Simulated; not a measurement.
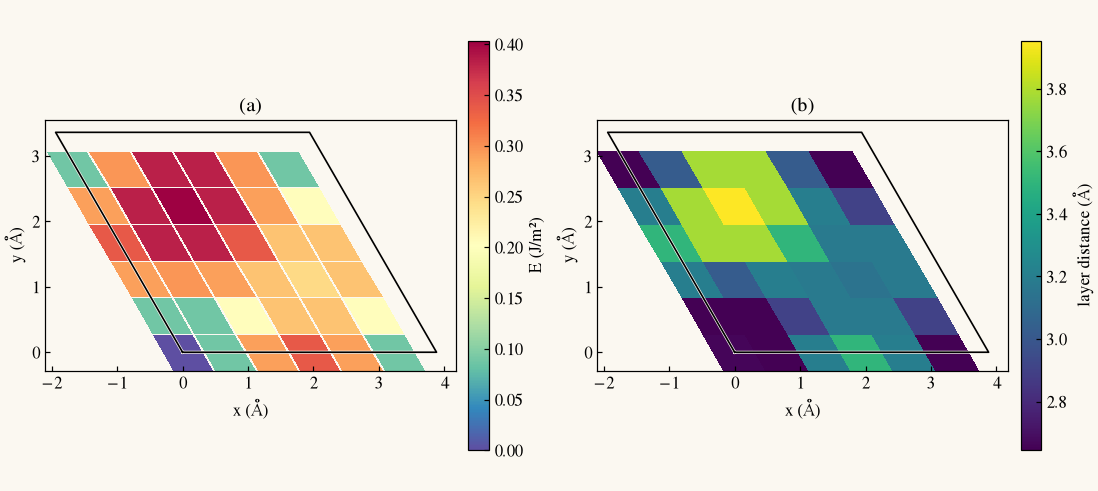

A bilayer of two GaP sheets of the honeycomb type (4 atoms in the cell). The upper layer of a bilayer is slid over the lower one; relaxed at each slide: the heights of all atoms; the origin of the map has P4 above Ga1. Places are given modulo a cell vector. The map is drawn in real space over the plane of the slide. The scan uses a 6 × 6 grid; 10 points were computed and 26 follow by symmetry. Energies: J/m², counted from the lowest grid point. The relaxed layer distance jumps between some neighbouring points. These are results of an electronic-structure code, DFT PBE+D3(BJ), scalar-relativistic, plane waves, PAW, not measurements. Settings: cutoff 420 eV, k-mesh 9×9×1, gaussian smearing 0.05 eV, no spin polarisation.

Panel (a) is the energy and panel (b) the computed layer distance on the same grid.

Drawn: one coloured cell a grid point, the outline of one cell of the plane.

### How does the layer distance vary over the map, and what is it at the lowest grid point?

It runs from 2.64 Å at (0/6, 1/6) of the cell vectors to 3.95 Å at (2/6, 4/6) of the cell vectors. At the lowest grid point, (0/6, 0/6) of the cell vectors, it is 2.66 Å.

Time and hardware: the run behind this (4 atoms in its input) took 6.1 min (wall time) on one thread of AMD EPYC 9R45 (Zen 5). Command: `dft run input.yaml --threads 1 --pin off --max-ram 3072MiB --backend cpu --events-out ev --progress --plain --runs-dir out`. The host was shared with other jobs. The program was a development build.
